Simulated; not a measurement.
# Layer-resolved density of states of Li/Pd(110)

The density of states of Li/Pd(110), projected onto the atoms of each layer (PBE-D3(BJ), 4 × 6 k-points in the plane). Symbols along the top name the layers, the dashed line is the Fermi level. The brightest or darkest 1 % of values share one colour.

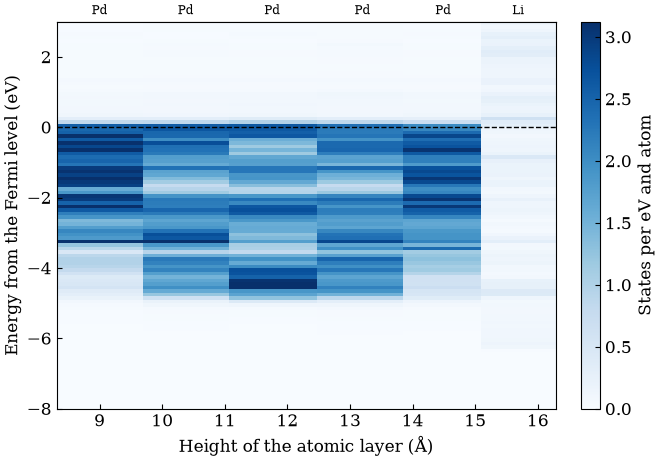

Within 1 eV of the Fermi level the Pd layer at 9.0 Å has the most states, 1.59 per eV and atom, and the Li layer at 15.7 Å (one atom a cell, where full layers have four) the fewest, 0.24. There is one Li atom to 42.8 Å² of surface. Li sits on the upper face alone. The lower face is bare. Only some of the empty bands were computed, so the map stops below the last of them and may lack states near its top.

The run (relaxation of atoms and DOS, PBE-D3(BJ), LiPd20, 21 atoms, k-mesh 4×6×1, cutoff 420 eV) took 13 min on 4 threads of Arm Neoverse V1, shared host.
